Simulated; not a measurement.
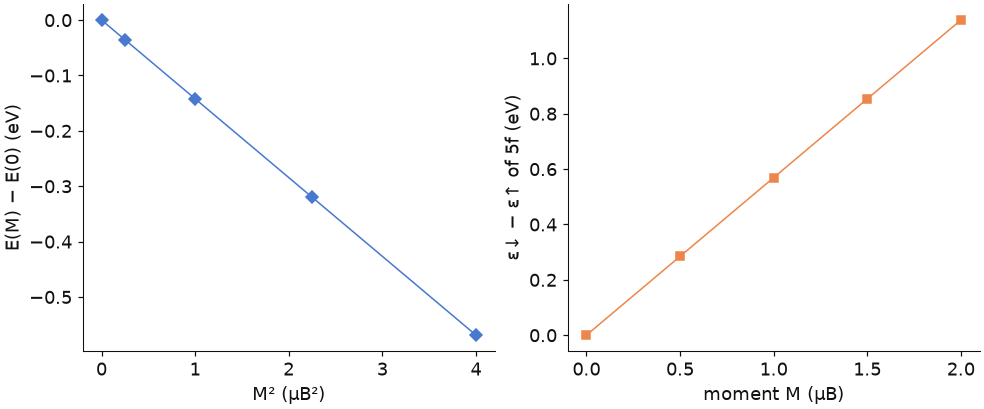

For Fm in [Rn] 5f12 7s2, the spin moment of the 5f shell is fixed at a series of values. Level of theory: scalar-relativistic Kohn-Sham, PBE, spin-polarised, spherical densities, finite nucleus. Computed with the in-house radial solver. The plot shows the energy and the exchange splitting.

What is the spin-polarisation energy, and which exchange integral follows?

The energy falls with the moment, to −0.569 eV at M = 2 μB, the largest moment run, in line with Hund's first rule (at fractional spins the functional's fractional-spin error adds to the fall). A fit E = −I M²/4 gives an exchange integral I of about 0.57 eV, and the exchange splitting grows nearly in proportion to M, to 1.14 eV (0.57 eV per μB).

Run times: 5 timed runs behind this needed 0.31 to 0.32 s of wall time each (median 0.31 s), on one thread (processor not recorded).
